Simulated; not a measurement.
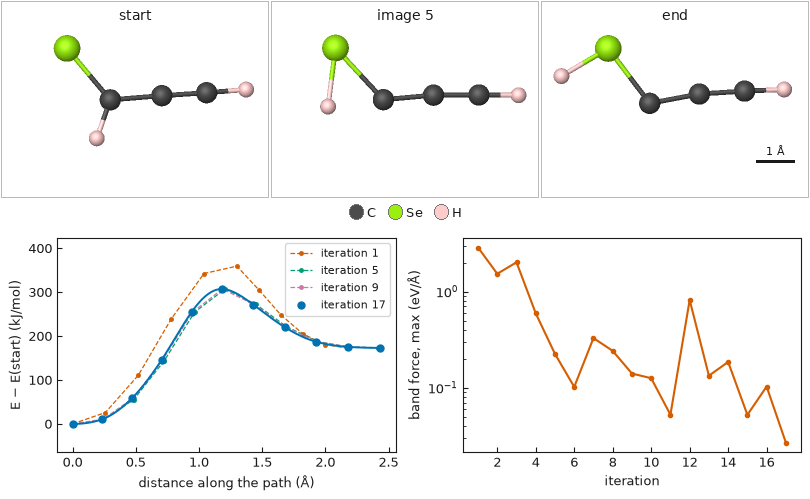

NEB run on C₃H₂Se. Images are numbered from 0 (start) to 10 (end). The plot follows the band through its iterations. Style: ball-and-stick. Shown at a tilt.

All numbers below come from UKS B3LYP-D4/def2-SVP. Run with 9 movable images; climbing image; force threshold 0.05 eV/Å; iteration limit 52; starting path through a guess of the saddle point.

Q: Did the band converge, and can the barrier be trusted?

A: The result is final at these settings. The band converged in 17 iterations. The largest component of the band force went from 2.9 to 0.027 eV/Å. The climbing image converged on the top of the path. Its vibrational analysis gives one imaginary mode (1725i cm⁻¹), as a transition state must have. The first iteration put the highest image at 359.3 kJ/mol. Forward barrier 307.1 kJ/mol, backward barrier 134.0 kJ/mol, with image 5 at the top; the reaction energy is +173.2 kJ/mol.

The run took 4.4 min on 2 threads of Intel(R) Xeon(R) 6975P-C (Granite Rapids), on a shared host, peak memory 0.3 GiB.
